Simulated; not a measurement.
C$_{3}$H$_{7}$FOSn (SMILES CC(C)[O][Sn][F])

Input file:

```
crystal:
  periodic: [false, false, false]
  atoms:
    - {symbol: C, position_ang: [-1.433926, -0.380986, 0.060347]}
    - {symbol: C, position_ang: [0.029733, -0.013016, -0.085595]}
    - {symbol: C, position_ang: [0.915452, -0.829832, 0.834885]}
    - {symbol: O, position_ang: [0.187778, 1.361216, 0.232205]}
    - {symbol: Sn, position_ang: [0.835128, 2.815072, -0.907032]}
    - {symbol: F, position_ang: [1.142273, 1.724761, -2.497494]}
    - {symbol: H, position_ang: [-1.770428, -0.192045, 1.082957]}
    - {symbol: H, position_ang: [-2.049605, 0.212427, -0.619043]}
    - {symbol: H, position_ang: [-1.592662, -1.437736, -0.168964]}
    - {symbol: H, position_ang: [0.338155, -0.190019, -1.123987]}
    - {symbol: H, position_ang: [1.964224, -0.554642, 0.704015]}
    - {symbol: H, position_ang: [0.813061, -1.897404, 0.624426]}
    - {symbol: H, position_ang: [0.641218, -0.652496, 1.877979]}
basis:
  gaussian: {orbitals: def2-TZVPP}
hamiltonian: {xc: pbe0, dispersion: d4}
output: {orbitals: {seedname: orbitals}}
```

Command:

```sh
dft run in.yaml --threads 4 --pin off --events-out ev --progress --plain --max-ram 11315MiB
```

Geometry: PBE0-D4/def2-TZVP; core potentials replace the inner electrons of Sn.

Level of theory: RKS PBE0-D4/def2-TZVPP.

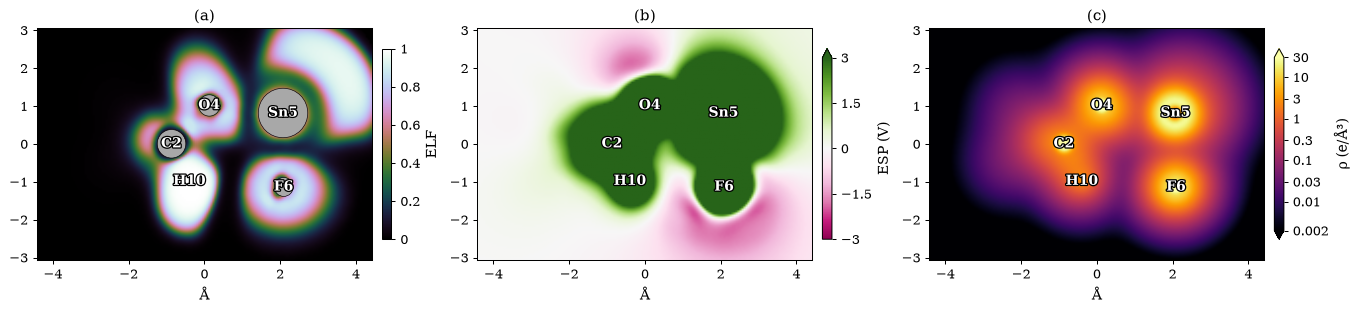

Figure 1. (a) ELF; (b) molecular electrostatic potential; (c) electron density on the plane of atoms C2, O4 and Sn5. Grey discs cover the atomic cores in the ELF map.

What do the fields say about this system?

Answer. The section cuts through C, O, Sn, F and H sites.
C–O (1.42 Å): ρ at the midpoint is about 2 e/Å³, with its minimum of 1.7 e/Å³ about 0.5 Å from C; the ELF peaks at about 0.85 between the atoms, as expected for a polar covalent bond.
Sn–F (1.95 Å): the density is about 0.77 e/Å³ at the midpoint; the ELF peaks at about 0.80 in the valence shell of F, 0.5 Å from its nucleus, and drops to about 0.15 between the two atoms.
Sn–O (1.96 Å): the density is about 0.83 e/Å³ at the midpoint; the ELF peaks at about 0.85 in the valence shell of O, 0.6 Å from its nucleus, and drops to about 0.15 between the two atoms.
C–H (1.10 Å): the density is about 2.1 e/Å³ at the midpoint; the ELF climbs to about 1 towards the hydrogen, as it does in any bond to H: an ordinary covalent bond to hydrogen.
The ELF also peaks beside F6 and O4, away from the bonds: lone-pair regions.
In this plane, outside the dense part of the molecule, the potential is most negative (−2.0 V) near F6.

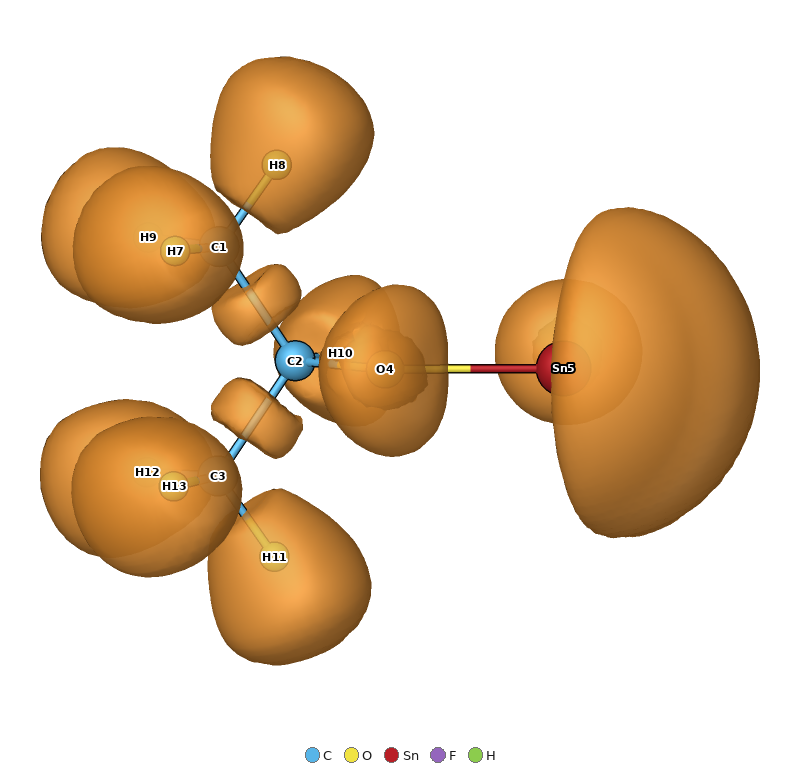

Figure 2. Isosurface of the electron localisation function at 0.75 (orange), seen across its widest extent. Only the valence region is drawn (cores and ρ < 0.01 e/Å³ removed).

Identify the bonds, lone pairs and shells in this picture.

Answer. The surface consists of two regions between bonded C–C atoms (shared pairs), seven regions around hydrogen nuclei, one region on O in which the atom's valence shell and bonds are merged, one lobe on Sn, pointing away from the bonds (lone pairs) and one region wrapped around F (its valence shell). Along the contacts the grid gives the following. C–C (1.52 Å): the ELF peaks at about 0.95 between the atoms, as expected for localised, covalent bonding.

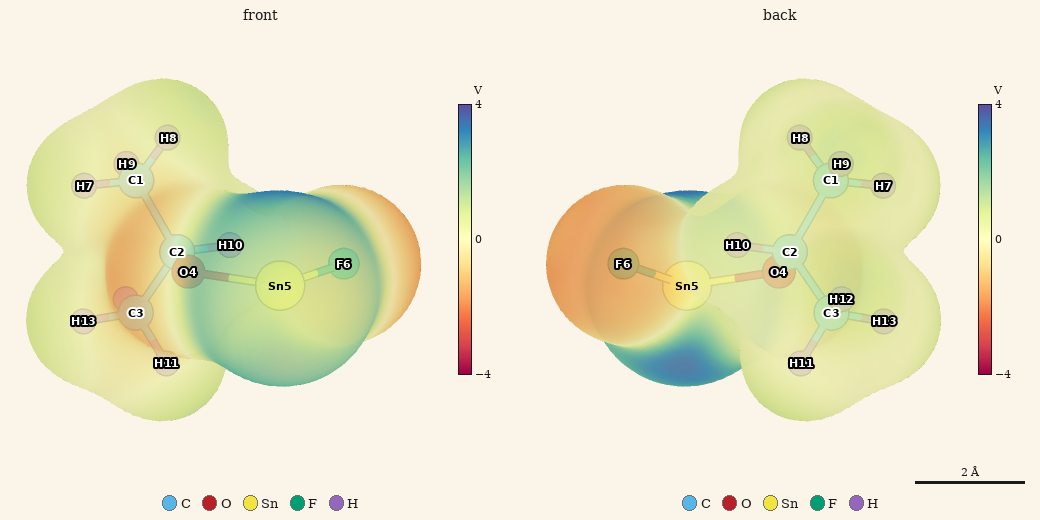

Figure 3. The molecular electrostatic potential painted on the density surface at 0.004 e/bohr³, seen from the front and from behind; red is negative and blue positive.

Describe the electrostatic potential map.

Answer. The most negative region (about −1.8 V, or −42 kcal/mol for a unit charge) lies over F6, the most positive (about +3.4 V, or +78 kcal/mol for a unit charge) over Sn5.

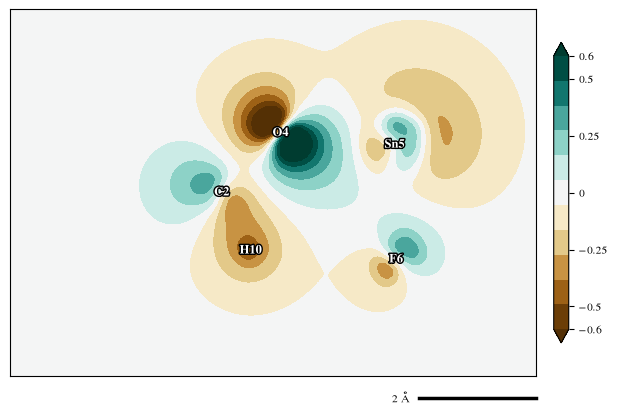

Figure 4. One frontier orbital on the plane of atoms C2, O4 and Sn5 (values in Å⁻³ᐟ²; the overall sign is arbitrary).

Which orbital is it: HOMO or LUMO?

Answer. The HOMO, at −7.74 eV. Its weight (Hirshfeld) is mainly on O4 (about 35 %), Sn5 (about 35 %), C2 (about 10 %) and H10 (about 5 %).

A run of the PBE0-D4/def2-TZVPP single point behind this (13 atoms in its input) needed 6 s of wall time on 4 threads of Arm Neoverse V1. The host was shared with other jobs. The program was a development build.
